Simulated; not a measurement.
## Electronic structure of CH₃NOSi (SMILES N=C1O[SiH2]1) in real space

The calculation's input:

```
crystal:
  periodic: [false, false, false]
  atoms:
    - {symbol: N, position_ang: [-1.071008, -1.580223, -0.416291]}
    - {symbol: C, position_ang: [-0.312356, -0.650835, -0.079205]}
    - {symbol: O, position_ang: [0.759232, -0.712639, 0.784198]}
    - {symbol: Si, position_ang: [0.600568, 0.880311, 0.209579]}
    - {symbol: H, position_ang: [-1.778540, -1.252154, -1.066549]}
    - {symbol: H, position_ang: [0.185956, 1.890217, 1.205879]}
    - {symbol: H, position_ang: [1.677348, 1.357323, -0.683410]}
basis:
  gaussian: {orbitals: def2-TZVPP}
hamiltonian: {xc: pbe0, dispersion: d4}
output: {orbitals: {seedname: orbitals}}
```

Run with:

```sh
dft run in.yaml --threads 2 --pin off --events-out ev --progress --plain --max-ram 4352MiB
```

Geometry: PBE0-D4/def2-TZVP.

Level of theory: RKS PBE0-D4/def2-TZVPP.

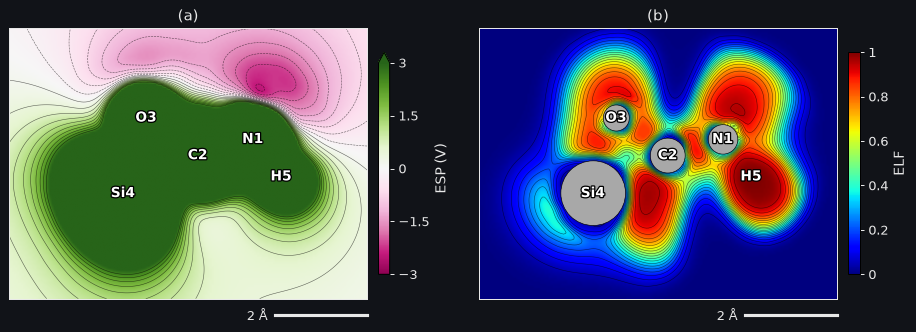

Figure 1. (a) electrostatic potential; (b) ELF on the plane of atoms C2, N1 and H5. Grey discs cover the atomic cores in the ELF map.

Describe what can be read from this map.

Answer. The section cuts through N, C, O, Si and H sites. C–N (1.25 Å): the ELF peaks at about 0.90 between the atoms; a multiple bond. C–O (1.38 Å): the ELF peaks at about 0.85 between the atoms: a shared but strongly polarised pair. Si–O (1.70 Å): the ELF peaks at about 0.80 between the atoms: a shared but strongly polarised pair. C–Si (1.81 Å): the ELF peaks at about 0.80 between the atoms: a shared electron pair. N–H (1.02 Å): the ELF climbs to about 1 towards the hydrogen, as it does in any bond to H: a covalent bond by its length. The ELF also peaks beside N1 and O3, away from the bonds: lone-pair regions. In this plane, outside the dense part of the molecule, the potential is most negative (−2.4 V) near N1.

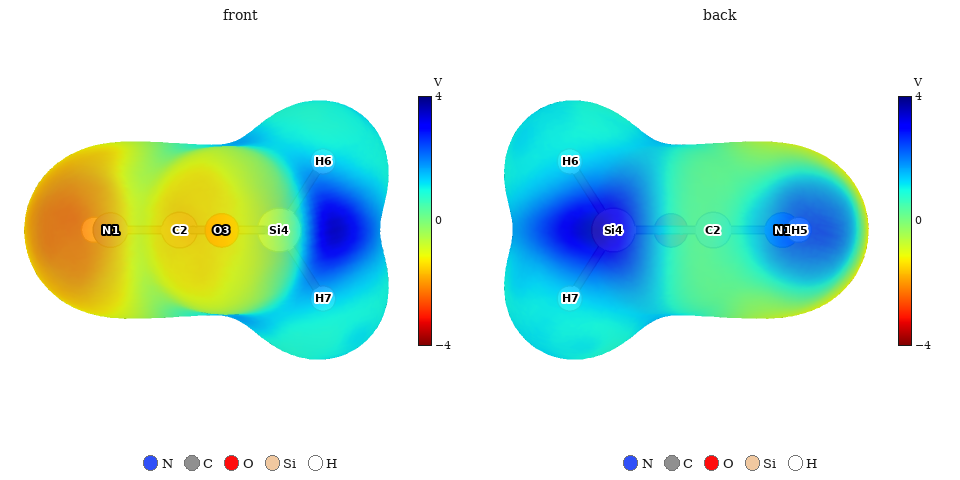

Figure 2. The electrostatic potential painted on the density surface at 0.004 e/bohr³, seen from the front and from behind; red is negative and blue positive.

Where is the surface potential most negative and most positive?

Answer. The most negative region (about −2.2 V) lies over N1, the most positive (about +3.4 V) over Si4. N1 is a likely acceptor of a hydrogen bond.

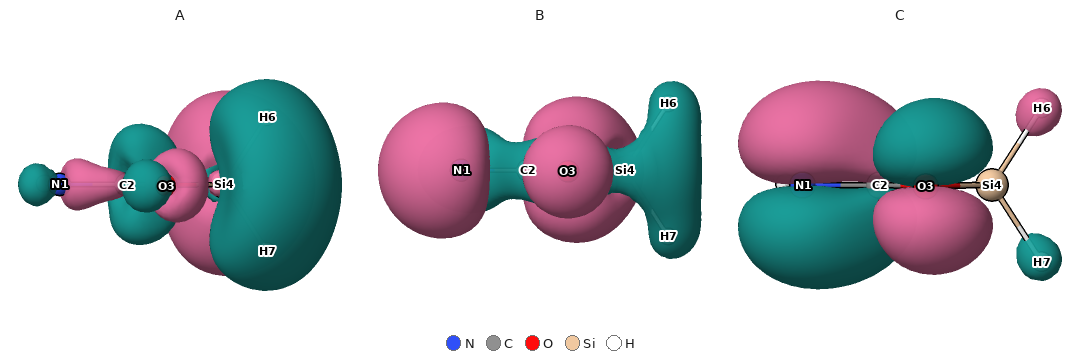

Figure 3. Three frontier orbitals at ±0.08 Å⁻³ᐟ² (teal and pink are the two phases), in no order.

Which picture is the HOMO−1, the HOMO and the LUMO?

Answer. C is the HOMO−1 (−8.28 eV). By Hirshfeld shares it lies mainly on N1 (about 45 %), O3 (about 30 %) and C2 (about 15 %); largely a combination of lone pairs on N1 and O3. B is the HOMO (−7.28 eV). By Hirshfeld shares it lies mainly on N1 (about 40 %), Si4 (about 20 %), C2 (about 15 %) and O3 (about 15 %). A is the LUMO (−1.32 eV). Its weight (Hirshfeld) is mainly on Si4 (about 65 %), C2 (about 10 %), O3 (about 10 %), H6 (about 5 %) and H7 (about 5 %).

What is the HOMO–LUMO gap?

Answer. 5.96 eV between the orbital energies.

Time and hardware: the PBE0-D4/def2-TZVPP single point behind this (7 atoms in its input) needed 2.3 s of wall time on 2 threads of Arm Neoverse V2. The host was shared, and the program was a development build.
